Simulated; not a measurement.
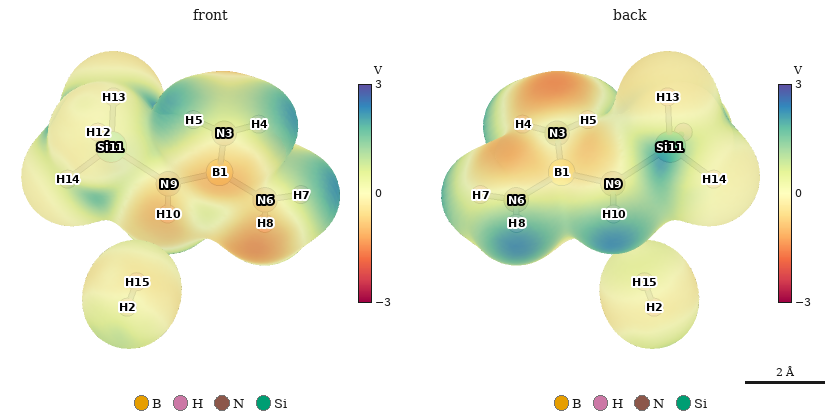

BH8N3Si···H2. The electrostatic potential painted on the density surface at 0.004 e/bohr³, seen from the front and from behind; red is negative and blue positive.

Computed with RHF/def2-SVP.

The calculation's input:

```
crystal:
  periodic: [false, false, false]
  atoms:
    - { symbol: B, position_ang: [-0.021166, 0.634208, -0.30115] }
    - { symbol: H, position_ang: [-0.384205, -0.673614, 1.685768] }
    - { symbol: "N", position_ang: [1.226757, 0.031085, -0.608467] }
    - { symbol: H, position_ang: [1.301108, -0.771147, -1.19665] }
    - { symbol: H, position_ang: [2.071961, 0.242253, -0.123446] }
    - { symbol: "N", position_ang: [-1.225461, 0.163106, -0.888665] }
    - { symbol: H, position_ang: [-1.266764, -0.64075, -1.47772] }
    - { symbol: H, position_ang: [-2.114024, 0.586928, -0.732973] }
    - { symbol: "N", position_ang: [-0.075111, 1.825866, 0.613205] }
    - { symbol: H, position_ang: [-1.003778, 2.165608, 0.780544] }
    - { symbol: Si, position_ang: [1.197292, 2.878094, 1.116715] }
    - { symbol: H, position_ang: [2.41074, 2.085407, 1.434983] }
    - { symbol: H, position_ang: [1.596528, 3.896182, 0.109557] }
    - { symbol: H, position_ang: [0.762399, 3.610858, 2.332577] }
    - { symbol: H, position_ang: [-0.331276, -0.008884, 1.932221] }
basis:
  gaussian: { orbitals: def2-SVP }
hamiltonian:
  xc: hf
relax:
  f_tol: 0.03
  max_steps: 50
output:
  orbitals: {}
```

Launched as:

```sh
dft run input.yaml --threads 2 --pin off --max-ram 3072MiB --backend cpu --events-out ev --progress --plain --runs-dir out
```

The fields are those of the run's last geometry, not of the input's.

Describe the electrostatic potential map.

Answer. The most negative region (about −1.4 V) lies over N3, the most positive (about +2.2 V) over H7, H8, H10 and Si11. N3 is a likely acceptor of a hydrogen bond.

Time and hardware: the run behind this (15 atoms in its input) took 39 s of wall time on 2 threads of Arm Neoverse V1, with a peak memory of 0.27 GiB. The host was shared with other jobs. The program was a development build.
